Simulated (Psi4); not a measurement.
## SiHCl2: single-point calculation

SiHCl2, multiplicity 2, computed with CAM-B3LYP/def2-SVP, UKS (Psi4 1.11).

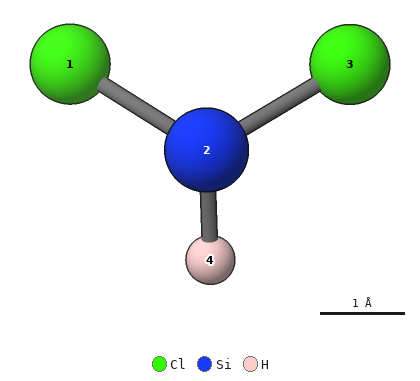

*The input geometry (ball-and-stick view, seen on its broad side; atoms are numbered from 1 in the order of the input).*

Bond lengths as drawn: Cl–Si 2.04 Å and H–Si 1.48 Å.

### The input (calc.in)
```
memory 1.6 GB

molecule molecule1 {
  0 2
  Cl
  Si 1 2.040315
  Cl 2 2.040214 1 110.1195
  H 2 1.475546 3 108.49111 1 118.60252
  units angstrom
  symmetry c1
}

set {
  reference uks
}

energy('cam-b3lyp/def2-SVP')
print_variables()
```

Launch command:
```bash
psi4 -i calc.in -o calc.out -n 1
```

### What the program printed
```
Psi4 1.11 release

   => Loading Basis Set <=

    Name: DEF2-SVP
    Role: ORBITAL
    Keyword: BASIS

         ---------------------------------------------------------
                                   SCF
                              UKS Reference
                        1 Threads,   1525 MiB Core
         ---------------------------------------------------------

  ==> Geometry <==

    Molecular point group: c1
    Full point group: C1

    Geometry (in Angstrom), charge = 0, multiplicity = 2:

       Center              X                  Y                   Z               Mass
    ------------   -----------------  -----------------  -----------------  -----------------
         CL           0.012516929453     0.670375938987    -1.571918733041    34.968852682000
         SI           0.012516929453     0.670375938987     0.468396266959    27.976926534650
         CL           0.012516929453    -1.245338565299     1.170187620470    34.968852682000
         H           -1.216074716034     1.340237579248     0.936460311360     1.007825032230

  Running in c1 symmetry.

  Rotational constants: A =      0.53495  B =      0.08557  C =      0.07466 [cm^-1]
  Rotational constants: A =  16037.35610  B =   2565.40397  C =   2238.31867 [MHz]
  Nuclear repulsion =  180.463124264114299

  Charge       = 0
  Multiplicity = 2
  Electrons    = 49
  Nalpha       = 25
  Nbeta        = 24

  ==> Algorithm <==

  SCF Algorithm Type is DF.
  DIIS enabled.
  MOM disabled.
  Fractional occupation disabled.
  Guess Type is SAD.
  Energy threshold   = 1.00e-06
  Density threshold  = 1.00e-06
  Integral threshold = 1.00e-12

  ==> Primary Basis <==

  Basis Set: DEF2-SVP
    Blend: DEF2-SVP
    Number of shells: 27
    Number of basis functions: 59
    Number of Cartesian functions: 62
    Spherical Harmonics?: true
    Max angular momentum: 2

  ==> DFT Potential <==

   => LibXC <=

    Version 7.1.2

   => Composite Functional: CAM-B3LYP <=

    CAM-B3LYP Hyb-GGA Exchange-Correlation Functional

    Deriv               =              1
    GGA                 =           TRUE
    Meta                =          FALSE

    Exchange Hybrid     =           TRUE
    MP2 Hybrid          =          FALSE

   => Exchange Functionals <=

    0.3500         Becke 88 [omega = 0.3300]
    0.4600   Short-range recipe for B88 functional - erf [omega = 0.3300]

   => Exact (HF) Exchange <=

    0.4600            HF,LR [omega = 0.3300]
    0.1900               HF

   => Correlation Functionals <=

    0.1900   Vosko, Wilk & Nusair (VWN5)
    0.8100   Lee, Yang & Parr

   => LibXC Density Thresholds  <==

    XC_HYB_GGA_XC_CAM_B3LYP:  1.00E-14

   => Molecular Quadrature <=

    Radial Scheme          =       TREUTLER
    Pruning Scheme         =           NONE
    Nuclear Scheme         =       TREUTLER

    Blocking Scheme        =         OCTREE
    BS radius alpha        =              1
    Pruning alpha          =              1
    Radial Points          =             75
    Spherical Points       =            302
    Total Points           =          84846
    Total Blocks           =            706
    Max Points             =            256
    Max Functions          =             57
    Weights Tolerance      =       1.00E-15

   => Loading Basis Set <=

    Name: (DEF2-SVP AUX)
    Role: JKFIT
    Keyword: DF_BASIS_SCF

  ==> Integral Setup <==

  DFHelper Memory: AOs need 0.032 GiB; user supplied 1.005 GiB.
  SCF_SUBTYPE=INCORE selected. In-core MEM_DF algorithm will be used.
  Using in-core AOs.

  ==> MemDFJK: Density-Fitted J/K Matrices <==

    J tasked:                   Yes
    K tasked:                   Yes
    wK tasked:                  Yes
    Omega:                3.300E-01
    Memory [MiB]:              1028
    Algorithm:                 Core
    Schwarz Cutoff:           1E-12
    Mask sparsity (%):       2.3556
    Fitting Condition:        1E-10

   => Auxiliary Basis Set <=

  Basis Set: (DEF2-SVP AUX)
    Blend: DEF2-UNIVERSAL-JKFIT
    Number of shells: 120
    Number of basis functions: 402
    Number of Cartesian functions: 485
    Spherical Harmonics?: true
    Max angular momentum: 4

  Cached 100.0% of DFT collocation blocks in 0.113 [GiB].

  Minimum eigenvalue in the overlap matrix is 1.7684689159E-02.
  Reciprocal condition number of the overlap matrix is 4.9900020696E-03.
    Using symmetric orthogonalization.

  ==> Pre-Iterations <==

  SCF Guess: Superposition of Atomic Densities via on-the-fly atomic UHF (no occupation information).

   -------------------------
    Irrep   Nso     Nmo
   -------------------------
     A         59      59
   -------------------------
    Total      59      59
   -------------------------

  ==> Iterations <==

                           Total Energy        Delta E     RMS |[F,P]|

   @DF-UKS iter SAD: -1209.99630030997287   -1.21000e+03   0.00000e+00
   @DF-UKS iter   1: -1210.16088680461280   -1.64586e-01   3.40812e-03 ADIIS/DIIS
   @DF-UKS iter   2: -1210.17309540835981   -1.22086e-02   2.13754e-03 ADIIS/DIIS
   @DF-UKS iter   3: -1210.18090727368053   -7.81187e-03   3.85623e-04 ADIIS/DIIS
   @DF-UKS iter   4: -1210.18125236730589   -3.45094e-04   9.01508e-05 DIIS
   @DF-UKS iter   5: -1210.18128518652793   -3.28192e-05   2.49020e-05 DIIS
   @DF-UKS iter   6: -1210.18128827826445   -3.09174e-06   6.43471e-06 DIIS
   @DF-UKS iter   7: -1210.18128862687854   -3.48614e-07   1.91923e-06 DIIS
   @DF-UKS iter   8: -1210.18128864668074   -1.98022e-08   5.51854e-07 DIIS
  Energy and wave function converged.

  ==> Post-Iterations <==

   Electrons on quadrature grid:
      Nalpha   =   24.9999985114 ; deviation = -1.489e-06
      Nbeta    =   24.0000005529 ; deviation = 5.529e-07
      Ntotal   =   48.9999990643 ; deviation = -9.357e-07

   @Spin Contamination Metric:   1.852597151E-03
   @S^2 Expected:                7.500000000E-01
   @S^2 Observed:                7.518525972E-01
   @S   Expected:                5.000000000E-01
   @S   Observed:                5.000000000E-01

    Orbital Energies [Eh]
    ---------------------

    Alpha Occupied:

       1A   -101.581045     2A   -101.580998     3A    -66.261567
       4A     -9.537871     5A     -9.537844     6A     -7.305533
       7A     -7.305520     8A     -7.299482     9A     -7.299468
      10A     -7.298680    11A     -7.298666    12A     -5.429748
      13A     -3.793452    14A     -3.792432    15A     -3.789345
      16A     -0.935687    17A     -0.909378    18A     -0.614175
      19A     -0.482433    20A     -0.480951    21A     -0.441471
      22A     -0.405187    23A     -0.400492    24A     -0.390624
      25A     -0.285503

    Alpha Virtual:

      26A      0.061298    27A      0.063866    28A      0.106951
      29A      0.182681    30A      0.346877    31A      0.360147
      32A      0.392292    33A      0.416899    34A      0.433124
      35A      0.484208    36A      0.553780    37A      0.571347
      38A      0.647030    39A      0.705093    40A      0.771227
      41A      0.821782    42A      0.831955    43A      0.832349
      44A      0.833876    45A      0.840129    46A      0.877744
      47A      0.882639    48A      0.888112    49A      1.002729
      50A      1.009954    51A      1.023669    52A      1.041455
      53A      1.065733    54A      1.109062    55A      1.383222
      56A      1.394927    57A      1.631447    58A      1.661601
      59A      2.143738

    Beta Occupied:

       1A   -101.580224     2A   -101.580177     3A    -66.258205
       4A     -9.537059     5A     -9.537033     6A     -7.304173
       7A     -7.304159     8A     -7.298246     9A     -7.298229
      10A     -7.297784    11A     -7.297768    12A     -5.425355
      13A     -3.789767    14A     -3.787476    15A     -3.783499
      16A     -0.930352    17A     -0.904379    18A     -0.594671
      19A     -0.473731    20A     -0.472333    21A     -0.425616
      22A     -0.395964    23A     -0.394804    24A     -0.388686

    Beta Virtual:

      25A     -0.073259    26A      0.075637    27A      0.077701
      28A      0.122684    29A      0.189275    30A      0.350687
      31A      0.364267    32A      0.410595    33A      0.438310
      34A      0.455596    35A      0.514932    36A      0.574072
      37A      0.578312    38A      0.652851    39A      0.713206
      40A      0.780649    41A      0.825333    42A      0.835818
      43A      0.837919    44A      0.838817    45A      0.844701
      46A      0.884622    47A      0.890364    48A      0.893755
      49A      1.008428    50A      1.021310    51A      1.026960
      52A      1.048047    53A      1.071132    54A      1.114322
      55A      1.388146    56A      1.399804    57A      1.646281
      58A      1.674117    59A      2.157720

    Final Occupation by Irrep:
              A
    DOCC [    24 ]
    SOCC [     1 ]
    NA   [    25 ]
    NB   [    24 ]

  @DF-UKS Final Energy: -1210.18128864668074

   => Energetics <=

    Nuclear Repulsion Energy =            180.4631242641142990
    One-Electron Energy =               -2031.5972256916386414
    Two-Electron Energy =                 700.4604043209421889
    DFT Exchange-Correlation Energy =     -59.5075915400984812
    Empirical Dispersion Energy =           0.0000000000000000
    VV10 Nonlocal Energy =                  0.0000000000000000
    Total Energy =                      -1210.1812886466807413

  UHF NO Occupations:
  HONO-2 :   23  A 1.9998566
  HONO-1 :   24  A 1.9993988
  HONO-0 :   25  A 1.0000000
  LUNO+0 :   26  A 0.0006012
  LUNO+1 :   27  A 0.0001434
  LUNO+2 :   28  A 0.0001173
  LUNO+3 :   29  A 0.0000240

Computation Completed

Properties will be evaluated at   0.000000,   0.000000,   0.000000 [a0]

Properties computed using the SCF density matrix

 Multipole Moments:

 ------------------------------------------------------------------------------------
     Multipole            Electronic (a.u.)      Nuclear  (a.u.)        Total (a.u.)
 ------------------------------------------------------------------------------------

 L = 1.  Multiply by 2.5417464519 to convert [e a0] to [Debye]
 Dipole X            :          1.1246545           -1.1626769           -0.0380223
 Dipole Y            :         -1.4398529            1.7973867            0.3575338
 Dipole Z            :         -1.0058812            1.2558726            0.2499914
 Magnitude           :                                                    0.4379176

 ------------------------------------------------------------------------------------

	total time  =          2 seconds =       0.03 minutes

  Variable Map:
  ----------------------------------------------------------------------------
  "CURRENT ENERGY"              =>   -1210.181288646681
  "CURRENT REFERENCE ENERGY"    =>   -1210.181288646681
  "DD SOLVATION ENERGY"         =>       0.000000000000
  "DFT FUNCTIONAL TOTAL ENERGY" =>   -1210.181288646681
  "DFT TOTAL ENERGY"            =>   -1210.181288646681
  "DFT VV10 ENERGY"             =>       0.000000000000
  "DFT XC ENERGY"               =>     -59.507591540098
  "GRID ELECTRONS ALPHA"        =>      24.999998511366
  "GRID ELECTRONS BETA"         =>      24.000000552914
  "GRID ELECTRONS TOTAL"        =>      48.999999064280
  "NUCLEAR REPULSION ENERGY"    =>     180.463124264114
  "ONE-ELECTRON ENERGY"         =>   -2031.597225691639
  "PCM POLARIZATION ENERGY"     =>       0.000000000000
  "PE ENERGY"                   =>       0.000000000000
  "SCF ITERATION ENERGY"        =>   -1210.181288646681
  "SCF ITERATIONS"              =>       8.000000000000
  "SCF TOTAL ENERGY"            =>   -1210.181288646681
  "TWO-ELECTRON ENERGY"         =>     700.460404320942
  "XC GRID RADIAL POINTS"       =>      75.000000000000
  "XC GRID SPHERICAL POINTS"    =>     302.000000000000
  "XC GRID TOTAL POINTS"        =>   84846.000000000000

  Array Variable Map:
  ----------------------------------------------------------------------------
  "CURRENT DIPOLE"              =>      -0.038022337391 ... 0.249991373731 1 by 3
  "SCF DIPOLE"                  =>      -0.038022337391 ... 0.249991373731 1 by 3
  "SCF TOTAL ENERGIES"          =>   -1209.996300309973 ... -1210.181288646681 1 by 9

    Psi4 run time: 0:00:02.63
```

### Summary

| quantity | value |
| --- | --- |
| outcome | converged |
| total energy | −1210.181289 hartree |
| basis functions | 59 |
| ⟨S²⟩ | 0.752 |
| dipole moment | 1.11 D |
| hardware | 1 thread of Intel Xeon (Granite Rapids), 64 GiB of memory available, shared host |
| wall time | 3.6 s |
| peak memory | 0.34 GiB |
